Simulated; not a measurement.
## Run report: Si2H8S, molecular dynamics (part 1 of 3)

System: Si2H8S.
Method: RKS BHLYP/def2-SVPD.

It belongs to a series of runs on one base structure; here: dynamics from the highest image of the converged band. Figures and captions count atoms from 1; the log counts them from 0 in places.

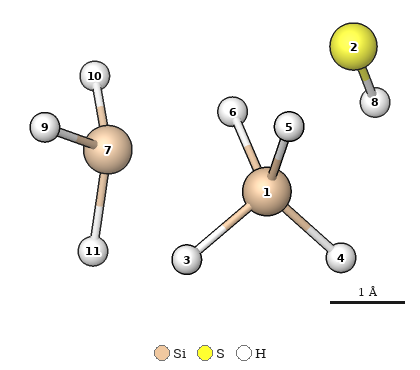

**Figure 1.** The input geometry (ball-and-stick view, seen at a tilt; atoms are numbered from 1 in the order of the input). Bond lengths as drawn: H–S 1.34 Å and H–Si 1.47 to 1.70 Å.

Results in brief

| quantity | value |
| --- | --- |
| outcome | finished |
| mean temperature over the second half | 2332 K |
| trajectory | 200 steps, 100 fs |
| ensemble | nve |
| temperature in the input | 300.0 K |
| time step | 0.5 fs |
| potential energy (last step) | −26712.3994 eV |
| mean-field energy (last step) | −26712.3994 eV |
| largest force (length of the vector) (last step) | 1.878 eV/Å |
| hardware | 4 threads of Arm Neoverse N1, 16 GiB of memory available, shared host |
| wall time | 12 min (CPU time 45 min) |
| peak memory | 0.35 GiB |

Remarks

So short a trajectory is not equilibrated.

Input
```yaml
crystal:
  periodic: [false, false, false]
  atoms:
    - { symbol: Si, position_ang: [-0.967784, -0.36869, 0.685512] }
    - { symbol: S, position_ang: [1.307227, 0.199308, 2.016704] }
    - { symbol: H, position_ang: [-1.933113, -0.467715, -0.465129] }
    - { symbol: H, position_ang: [-0.747873, -1.759349, 1.101486] }
    - { symbol: H, position_ang: [-1.549538, 0.638549, 1.581442] }
    - { symbol: H, position_ang: [0.556383, 0.268722, 0.306304] }
    - { symbol: Si, position_ang: [0.295948, 0.527113, -1.425702] }
    - { symbol: H, position_ang: [1.944684, -0.942508, 1.7124] }
    - { symbol: H, position_ang: [-0.687087, 1.576551, -1.751786] }
    - { symbol: H, position_ang: [1.68167, 1.024917, -1.534732] }
    - { symbol: H, position_ang: [0.099483, -0.696796, -2.2265] }
basis:
  gaussian: { orbitals: def2-SVPD }
hamiltonian:
  xc: { name: BHLYP }
md:
  timestep: 0.5
  n_steps: 200
  ensemble: nve
  temperature: 300.0
  initial_velocities: maxwell_boltzmann
  seed: 8736
```

Launched with:
```bash
dft run input.yaml --threads 4 --pin off --max-ram 5120MiB --backend cpu --events-out ev --progress --plain --runs-dir out
```

Log
```
Engine: dft, aarch64-unknown-linux-gnu
Functional definition: BHLYP
  parameter a = 0.5
  exchange = (1 - a)*b88_x + a*exact_x
  correlation = lyp_c
1395 factors; integrals over basis functions are off by at most 4.1e-4 eV
mean field evaluation 1: about -26708.5056 eV, gradient 1.8e1 eV
mean field evaluation 2: about -26708.4463 eV, gradient 1.9e1 eV
mean field evaluation 4: about -26709.6957 eV, gradient 4.6e-1 eV
mean field evaluation 8: about -26709.6987 eV, gradient 3.0e-2 eV
mean field evaluation 16: about -26709.6987 eV, gradient 4.5e-5 eV
mean field -26709.69872778 eV, -981.5633237620 hartree, gradient 4.5e-5 eV, S^2 0.000000; 0 other end points of the search recorded, 0 dependent functions left out
the calculation of the forces begins
reference -26709.69894344 eV, -981.5633316872 hartree; 26, 26 occupied and 113, 113 virtual orbitals, 1395 factors
md step     0: t =     0.00 fs  T =   300.0 K  F+E_penalty+E_count = -26709.69872778 eV  E_kin = 0.349002 eV  conserved = -26709.34972579 eV  (27 SCF iters)
these checks for a lower state are left out or cut short: starts, cluster_reference, orbital_swaps, neighbouring_geometries, increment
1395 factors; integrals over basis functions are off by at most 4.2e-4 eV
mean field -26709.69532372 eV, -981.5631986648 hartree, gradient 4.2e-5 eV, S^2 0.000000; 0 other end points of the search recorded, 0 dependent functions left out
the calculation of the forces begins
reference -26709.69553905 eV, -981.5632065782 hartree; 26, 26 occupied and 113, 113 virtual orbitals, 1395 factors
md step     1: t =     0.50 fs  T =   297.1 K  F+E_penalty+E_count = -26709.69532372 eV  E_kin = 0.345634 eV  conserved = -26709.34968989 eV  (27 SCF iters)
[... from here on the SCF iterations and repeated set-up lines of each step are left out, up to the last step ...]
md step     2: t =     1.00 fs  T =   288.8 K  F+E_penalty+E_count = -26709.68551480 eV  E_kin = 0.335945 eV  conserved = -26709.34957005 eV  (28 SCF iters)
md step     3: t =     1.50 fs  T =   276.6 K  F+E_penalty+E_count = -26709.67121888 eV  E_kin = 0.321833 eV  conserved = -26709.34938576 eV  (28 SCF iters)
md step     4: t =     2.00 fs  T =   263.2 K  F+E_penalty+E_count = -26709.65535667 eV  E_kin = 0.306184 eV  conserved = -26709.34917257 eV  (28 SCF iters)
md step     5: t =     2.50 fs  T =   251.3 K  F+E_penalty+E_count = -26709.64129272 eV  E_kin = 0.292318 eV  conserved = -26709.34897450 eV  (27 SCF iters)
md step     6: t =     3.00 fs  T =   243.5 K  F+E_penalty+E_count = -26709.63215228 eV  E_kin = 0.283320 eV  conserved = -26709.34883218 eV  (27 SCF iters)
md step     7: t =     3.50 fs  T =   241.9 K  F+E_penalty+E_count = -26709.63019526 eV  E_kin = 0.281424 eV  conserved = -26709.34877135 eV  (27 SCF iters)
md step     8: t =     4.00 fs  T =   247.2 K  F+E_penalty+E_count = -26709.63642263 eV  E_kin = 0.287627 eV  conserved = -26709.34879537 eV  (27 SCF iters)
md step     9: t =     4.50 fs  T =   259.3 K  F+E_penalty+E_count = -26709.65051866 eV  E_kin = 0.301631 eV  conserved = -26709.34888807 eV  (27 SCF iters)
md step    10: t =     5.00 fs  T =   276.9 K  F+E_penalty+E_count = -26709.67110538 eV  E_kin = 0.322084 eV  conserved = -26709.34902090 eV  (26 SCF iters)
md step    11: t =     5.50 fs  T =   298.3 K  F+E_penalty+E_count = -26709.69618995 eV  E_kin = 0.347026 eV  conserved = -26709.34916445 eV  (26 SCF iters)
md step    12: t =     6.00 fs  T =   321.8 K  F+E_penalty+E_count = -26709.72363376 eV  E_kin = 0.374336 eV  conserved = -26709.34929737 eV  (26 SCF iters)
md step    13: t =     6.50 fs  T =   345.6 K  F+E_penalty+E_count = -26709.75150043 eV  E_kin = 0.402089 eV  conserved = -26709.34941188 eV  (26 SCF iters)
md step    14: t =     7.00 fs  T =   368.5 K  F+E_penalty+E_count = -26709.77820661 eV  E_kin = 0.428695 eV  conserved = -26709.34951156 eV  (26 SCF iters)
md step    15: t =     7.50 fs  T =   389.3 K  F+E_penalty+E_count = -26709.80249303 eV  E_kin = 0.452887 eV  conserved = -26709.34960640 eV  (26 SCF iters)
md step    16: t =     8.00 fs  T =   407.1 K  F+E_penalty+E_count = -26709.82329730 eV  E_kin = 0.473595 eV  conserved = -26709.34970239 eV  (27 SCF iters)
md step    17: t =     8.50 fs  T =   421.1 K  F+E_penalty+E_count = -26709.83966379 eV  E_kin = 0.489868 eV  conserved = -26709.34979538 eV  (26 SCF iters)
md step    18: t =     9.00 fs  T =   430.6 K  F+E_penalty+E_count = -26709.85081088 eV  E_kin = 0.500949 eV  conserved = -26709.34986216 eV  (26 SCF iters)
md step    19: t =     9.50 fs  T =   435.5 K  F+E_penalty+E_count = -26709.85645191 eV  E_kin = 0.506586 eV  conserved = -26709.34986585 eV  (26 SCF iters)
md step    20: t =    10.00 fs  T =   436.3 K  F+E_penalty+E_count = -26709.85732403 eV  E_kin = 0.507558 eV  conserved = -26709.34976578 eV  (26 SCF iters)
md step    21: t =    10.50 fs  T =   435.1 K  F+E_penalty+E_count = -26709.85572746 eV  E_kin = 0.506183 eV  conserved = -26709.34954401 eV  (26 SCF iters)
md step    22: t =    11.00 fs  T =   435.3 K  F+E_penalty+E_count = -26709.85569195 eV  E_kin = 0.506457 eV  conserved = -26709.34923536 eV  (26 SCF iters)
md step    23: t =    11.50 fs  T =   441.3 K  F+E_penalty+E_count = -26709.86237072 eV  E_kin = 0.513434 eV  conserved = -26709.34893699 eV  (26 SCF iters)
md step    24: t =    12.00 fs  T =   457.1 K  F+E_penalty+E_count = -26709.88055114 eV  E_kin = 0.531774 eV  conserved = -26709.34877725 eV  (25 SCF iters)
md step    25: t =    12.50 fs  T =   484.7 K  F+E_penalty+E_count = -26709.91274101 eV  E_kin = 0.563888 eV  conserved = -26709.34885286 eV  (25 SCF iters)
md step    26: t =    13.00 fs  T =   523.1 K  F+E_penalty+E_count = -26709.95776563 eV  E_kin = 0.608598 eV  conserved = -26709.34916742 eV  (25 SCF iters)
md step    27: t =    13.50 fs  T =   568.3 K  F+E_penalty+E_count = -26710.01074965 eV  E_kin = 0.661129 eV  conserved = -26709.34962079 eV  (25 SCF iters)
md step    28: t =    14.00 fs  T =   614.2 K  F+E_penalty+E_count = -26710.06462822 eV  E_kin = 0.714568 eV  conserved = -26709.35006039 eV  (25 SCF iters)
md step    29: t =    14.50 fs  T =   655.1 K  F+E_penalty+E_count = -26710.11245448 eV  E_kin = 0.762101 eV  conserved = -26709.35035377 eV  (25 SCF iters)
md step    30: t =    15.00 fs  T =   686.8 K  F+E_penalty+E_count = -26710.14942926 eV  E_kin = 0.798990 eV  conserved = -26709.35043906 eV  (25 SCF iters)
md step    31: t =    15.50 fs  T =   707.9 K  F+E_penalty+E_count = -26710.17391013 eV  E_kin = 0.823582 eV  conserved = -26709.35032825 eV  (25 SCF iters)
md step    32: t =    16.00 fs  T =   719.7 K  F+E_penalty+E_count = -26710.18730498 eV  E_kin = 0.837225 eV  conserved = -26709.35008044 eV  (25 SCF iters)
md step    33: t =    16.50 fs  T =   725.0 K  F+E_penalty+E_count = -26710.19321531 eV  E_kin = 0.843444 eV  conserved = -26709.34977160 eV  (25 SCF iters)
md step    34: t =    17.00 fs  T =   727.9 K  F+E_penalty+E_count = -26710.19629985 eV  E_kin = 0.846831 eV  conserved = -26709.34946839 eV  (25 SCF iters)
md step    35: t =    17.50 fs  T =   732.4 K  F+E_penalty+E_count = -26710.20123155 eV  E_kin = 0.852015 eV  conserved = -26709.34921701 eV  (25 SCF iters)
md step    36: t =    18.00 fs  T =   741.7 K  F+E_penalty+E_count = -26710.21193753 eV  E_kin = 0.862894 eV  conserved = -26709.34904317 eV  (26 SCF iters)
md step    37: t =    18.50 fs  T =   758.3 K  F+E_penalty+E_count = -26710.23116540 eV  E_kin = 0.882213 eV  conserved = -26709.34895246 eV  (26 SCF iters)
md step    38: t =    19.00 fs  T =   783.4 K  F+E_penalty+E_count = -26710.26034944 eV  E_kin = 0.911412 eV  conserved = -26709.34893706 eV  (27 SCF iters)
md step    39: t =    19.50 fs  T =   817.2 K  F+E_penalty+E_count = -26710.29969309 eV  E_kin = 0.950709 eV  conserved = -26709.34898382 eV  (27 SCF iters)
md step    40: t =    20.00 fs  T =   859.0 K  F+E_penalty+E_count = -26710.34836811 eV  E_kin = 0.999291 eV  conserved = -26709.34907687 eV  (25 SCF iters)
md step    41: t =    20.50 fs  T =   907.3 K  F+E_penalty+E_count = -26710.40475731 eV  E_kin = 1.055554 eV  conserved = -26709.34920299 eV  (26 SCF iters)
md step    42: t =    21.00 fs  T =   960.4 K  F+E_penalty+E_count = -26710.46668070 eV  E_kin = 1.117329 eV  conserved = -26709.34935122 eV  (26 SCF iters)
md step    43: t =    21.50 fs  T =  1016.1 K  F+E_penalty+E_count = -26710.53159619 eV  E_kin = 1.182085 eV  conserved = -26709.34951157 eV  (26 SCF iters)
md step    44: t =    22.00 fs  T =  1072.0 K  F+E_penalty+E_count = -26710.59679317 eV  E_kin = 1.247122 eV  conserved = -26709.34967080 eV  (26 SCF iters)
md step    45: t =    22.50 fs  T =  1125.9 K  F+E_penalty+E_count = -26710.65962711 eV  E_kin = 1.309818 eV  conserved = -26709.34980948 eV  (26 SCF iters)
md step    46: t =    23.00 fs  T =  1175.9 K  F+E_penalty+E_count = -26710.71784154 eV  E_kin = 1.367941 eV  conserved = -26709.34990076 eV  (26 SCF iters)
md step    47: t =    23.50 fs  T =  1220.7 K  F+E_penalty+E_count = -26710.76999193 eV  E_kin = 1.420078 eV  conserved = -26709.34991382 eV  (26 SCF iters)
md step    48: t =    24.00 fs  T =  1260.2 K  F+E_penalty+E_count = -26710.81591461 eV  E_kin = 1.466093 eV  conserved = -26709.34982170 eV  (26 SCF iters)
md step    49: t =    24.50 fs  T =  1295.8 K  F+E_penalty+E_count = -26710.85709793 eV  E_kin = 1.507479 eV  conserved = -26709.34961872 eV  (26 SCF iters)
md step    50: t =    25.00 fs  T =  1330.1 K  F+E_penalty+E_count = -26710.89672297 eV  E_kin = 1.547387 eV  conserved = -26709.34933566 eV  (26 SCF iters)
md step    51: t =    25.50 fs  T =  1366.9 K  F+E_penalty+E_count = -26710.93916527 eV  E_kin = 1.590122 eV  conserved = -26709.34904285 eV  (26 SCF iters)
md step    52: t =    26.00 fs  T =  1409.8 K  F+E_penalty+E_count = -26710.98891710 eV  E_kin = 1.640084 eV  conserved = -26709.34883334 eV  (25 SCF iters)
md step    53: t =    26.50 fs  T =  1461.7 K  F+E_penalty+E_count = -26711.04918678 eV  E_kin = 1.700398 eV  conserved = -26709.34878897 eV  (25 SCF iters)
md step    54: t =    27.00 fs  T =  1523.0 K  F+E_penalty+E_count = -26711.12069262 eV  E_kin = 1.771753 eV  conserved = -26709.34894010 eV  (25 SCF iters)
md step    55: t =    27.50 fs  T =  1591.9 K  F+E_penalty+E_count = -26711.20120874 eV  E_kin = 1.851958 eV  conserved = -26709.34925071 eV  (25 SCF iters)
md step    56: t =    28.00 fs  T =  1664.6 K  F+E_penalty+E_count = -26711.28610176 eV  E_kin = 1.936470 eV  conserved = -26709.34963225 eV  (25 SCF iters)
md step    57: t =    28.50 fs  T =  1736.1 K  F+E_penalty+E_count = -26711.36964920 eV  E_kin = 2.019668 eV  conserved = -26709.34998075 eV  (25 SCF iters)
md step    58: t =    29.00 fs  T =  1802.0 K  F+E_penalty+E_count = -26711.44659745 eV  E_kin = 2.096380 eV  conserved = -26709.35021709 eV  (25 SCF iters)
md step    59: t =    29.50 fs  T =  1859.4 K  F+E_penalty+E_count = -26711.51338826 eV  E_kin = 2.163084 eV  conserved = -26709.35030417 eV  (25 SCF iters)
md step    60: t =    30.00 fs  T =  1907.0 K  F+E_penalty+E_count = -26711.56874010 eV  E_kin = 2.218490 eV  conserved = -26709.35025031 eV  (25 SCF iters)
md step    61: t =    30.50 fs  T =  1945.7 K  F+E_penalty+E_count = -26711.61355153 eV  E_kin = 2.263457 eV  conserved = -26709.35009495 eV  (25 SCF iters)
md step    62: t =    31.00 fs  T =  1977.4 K  F+E_penalty+E_count = -26711.65032072 eV  E_kin = 2.300430 eV  conserved = -26709.34989077 eV  (26 SCF iters)
md step    63: t =    31.50 fs  T =  2005.1 K  F+E_penalty+E_count = -26711.68234078 eV  E_kin = 2.332652 eV  conserved = -26709.34968873 eV  (25 SCF iters)
md step    64: t =    32.00 fs  T =  2031.5 K  F+E_penalty+E_count = -26711.71289626 eV  E_kin = 2.363366 eV  conserved = -26709.34952985 eV  (25 SCF iters)
md step    65: t =    32.50 fs  T =  2058.9 K  F+E_penalty+E_count = -26711.74460712 eV  E_kin = 2.395165 eV  conserved = -26709.34944181 eV  (25 SCF iters)
md step    66: t =    33.00 fs  T =  2088.4 K  F+E_penalty+E_count = -26711.77898995 eV  E_kin = 2.429554 eV  conserved = -26709.34943624 eV  (25 SCF iters)
md step    67: t =    33.50 fs  T =  2120.4 K  F+E_penalty+E_count = -26711.81625806 eV  E_kin = 2.466746 eV  conserved = -26709.34951158 eV  (25 SCF iters)
md step    68: t =    34.00 fs  T =  2153.9 K  F+E_penalty+E_count = -26711.85533748 eV  E_kin = 2.505682 eV  conserved = -26709.34965513 eV  (24 SCF iters)
md step    69: t =    34.50 fs  T =  2187.0 K  F+E_penalty+E_count = -26711.89406556 eV  E_kin = 2.544220 eV  conserved = -26709.34984537 eV  (24 SCF iters)
md step    70: t =    35.00 fs  T =  2217.3 K  F+E_penalty+E_count = -26711.92953096 eV  E_kin = 2.579475 eV  conserved = -26709.35005592 eV  (24 SCF iters)
md step    71: t =    35.50 fs  T =  2242.0 K  F+E_penalty+E_count = -26711.95850398 eV  E_kin = 2.608247 eV  conserved = -26709.35025664 eV  (24 SCF iters)
md step    72: t =    36.00 fs  T =  2258.6 K  F+E_penalty+E_count = -26711.97791754 eV  E_kin = 2.627499 eV  conserved = -26709.35041821 eV  (24 SCF iters)
md step    73: t =    36.50 fs  T =  2264.9 K  F+E_penalty+E_count = -26711.98534605 eV  E_kin = 2.634833 eV  conserved = -26709.35051308 eV  (24 SCF iters)
md step    74: t =    37.00 fs  T =  2259.8 K  F+E_penalty+E_count = -26711.97944197 eV  E_kin = 2.628924 eV  conserved = -26709.35051843 eV  (24 SCF iters)
md step    75: t =    37.50 fs  T =  2243.4 K  F+E_penalty+E_count = -26711.96028201 eV  E_kin = 2.609861 eV  conserved = -26709.35042150 eV  (24 SCF iters)
md step    76: t =    38.00 fs  T =  2217.2 K  F+E_penalty+E_count = -26711.92956392 eV  E_kin = 2.579342 eV  conserved = -26709.35022192 eV  (24 SCF iters)
md step    77: t =    38.50 fs  T =  2183.9 K  F+E_penalty+E_count = -26711.89059441 eV  E_kin = 2.540659 eV  conserved = -26709.34993588 eV  (24 SCF iters)
md step    78: t =    39.00 fs  T =  2147.6 K  F+E_penalty+E_count = -26711.84799720 eV  E_kin = 2.498395 eV  conserved = -26709.34960177 eV  (24 SCF iters)
md step    79: t =    39.50 fs  T =  2112.7 K  F+E_penalty+E_count = -26711.80708247 eV  E_kin = 2.457803 eV  conserved = -26709.34927945 eV  (24 SCF iters)
md step    80: t =    40.00 fs  T =  2083.5 K  F+E_penalty+E_count = -26711.77290040 eV  E_kin = 2.423861 eV  conserved = -26709.34903986 eV  (24 SCF iters)
md step    81: t =    40.50 fs  T =  2063.2 K  F+E_penalty+E_count = -26711.74914510 eV  E_kin = 2.400200 eV  conserved = -26709.34894497 eV  (24 SCF iters)
md step    82: t =    41.00 fs  T =  2052.9 K  F+E_penalty+E_count = -26711.73722781 eV  E_kin = 2.388208 eV  conserved = -26709.34902018 eV  (24 SCF iters)
md step    83: t =    41.50 fs  T =  2051.6 K  F+E_penalty+E_count = -26711.73590510 eV  E_kin = 2.386665 eV  conserved = -26709.34923977 eV  (24 SCF iters)
md step    84: t =    42.00 fs  T =  2056.3 K  F+E_penalty+E_count = -26711.74168606 eV  E_kin = 2.392154 eV  conserved = -26709.34953254 eV  (24 SCF iters)
md step    85: t =    42.50 fs  T =  2063.1 K  F+E_penalty+E_count = -26711.74992857 eV  E_kin = 2.400122 eV  conserved = -26709.34980693 eV  (24 SCF iters)
md step    86: t =    43.00 fs  T =  2068.4 K  F+E_penalty+E_count = -26711.75623682 eV  E_kin = 2.406251 eV  conserved = -26709.34998551 eV  (24 SCF iters)
```
